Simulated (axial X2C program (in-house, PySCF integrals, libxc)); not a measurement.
# Relativistic diatomic calculation for AgSe⁺

System: AgSe⁺, single determinant with Ω = 2 (not the lowest found). The distance is the PBE0 minimum at charge 1.
Method: expectation values, HF and Kohn-Sham, two-component X2C with atomic mean-field Coulomb and Gaunt terms, Ag dyall-cv3z, Se dyall-cv3z (cores contracted) (axial X2C program (in-house, PySCF integrals, libxc)).

## The input
```
{"zs": [47, 34], "q": 1, "bas": ["dyall-cv3z", "dyall-cv3z"], "r0": 2.46, "levels": ["PBE0", "HF", "BHandHLYP", "LDA", "PBE50"], "nst": 3}
```

The line is the task of a batch: nuclear charges, charge, bases, the levels to run, a first guess of the distance and further settings. This report covers the levels named above. The log is that of the reference distance.

Launched within a batch (the task file carries these settings):
```bash
python <driver script> task.json out
```

## The program's output
```
two-component X2C + atomic mean field  PBE0
basis functions 252  fitting functions 1248  grid points 5802
iter        total energy     max residual
   1      -7740.485740567     7.96e+00
   2      -7741.445904155     1.67e-01
   3      -7741.454378990     2.06e-02
   4      -7741.454801454     2.35e-02
   5      -7741.455285511     2.71e-03
   6      -7741.455302728     3.62e-03
   7      -7741.455338567     6.82e-04
   8      -7741.455339803     1.90e-04
   9      -7741.455341150     4.49e-04
  10      -7741.455347399     1.38e-03
  11      -7741.455349650     6.99e-04
  12      -7741.455350689     1.96e-04
  13      -7741.455350940     1.20e-04
  14      -7741.455350969     3.90e-05
  15      -7741.455350970     5.82e-06
converged
one-electron -11355.64962495  Coulomb 3518.58610110  exact exchange -58.65857600  xc functional -179.72110926  nuclear repulsion 337.70973764  atomic mean-field constant -3.72187951
```

## Expectation values by level of theory

| quantity | PBE0 | HF | BHandHLYP | LDA | PBE50 |
| --- | --- | --- | --- | --- | --- |
| effective field for an electron dipole moment (GV/cm) | 4.30 | 5.17 | 3.45 | 0.767 | 4.94 |
| field gradient at the first nucleus (a.u.) | −0.146 | −0.624 | −0.547 | 0.114 | −0.376 |
| field gradient at the second nucleus (a.u.) | 2.68 | 4.35 | 1.12 | −3.08 | 3.70 |
| A∥/gI, first nucleus (MHz) | 460 | 369 | 368 | 175 | 448 |
| A∥/gI, second nucleus (MHz) | 483 | 420 | 537 | 899 | 446 |

Each column comes from one determinant with 2 or more unpaired spinors, which can mix states, in a basis with contracted cores. The levels disagree widely: the effective field runs from 0.767 to 5.17 GV/cm, A∥/gI at the first nucleus runs from 175 to 460 MHz, A∥/gI at the second nucleus runs from 420 to 899 MHz, the field gradient at the first nucleus runs from −0.624 to 0.114 a.u. and the field gradient at the second nucleus runs from −3.08 to 4.35 a.u. They may not all have settled in the same state, and these values aren't reliable properties of the molecule.

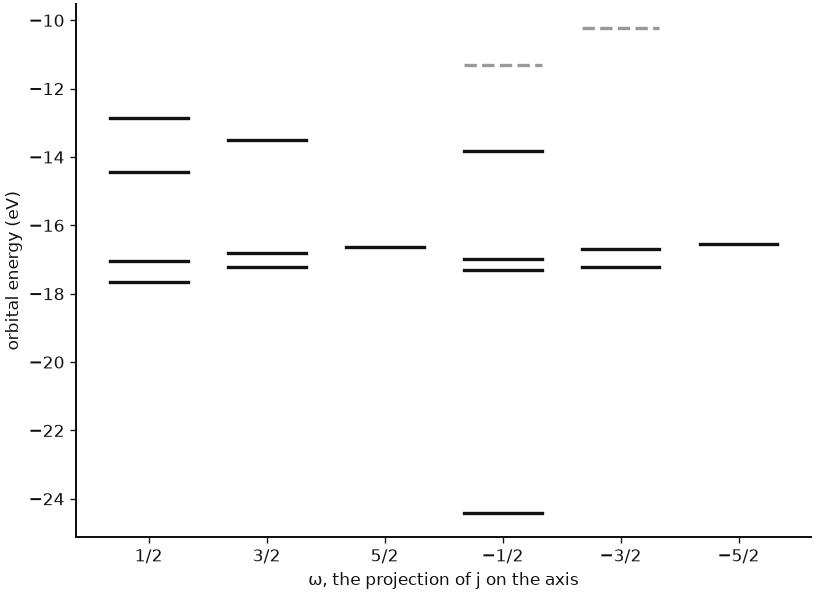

*Orbital energies (PBE0) near the frontier at 2.50 Å, filled (solid) and empty (dashed).*

The highest filled spinor (1/2; 91 % Se p, 5 % Ag d) lies at −12.85 eV, the lowest empty one (−1/2; 69 % Se p, 20 % Ag s) at −11.30 eV.

## Results in brief

- outcome: converged; the levels of theory disagree widely
- hardware: 1 thread of Arm Neoverse V1, 24 GiB of memory available, shared host
- wall time: 7.8 s
- peak memory: 0.52 GiB
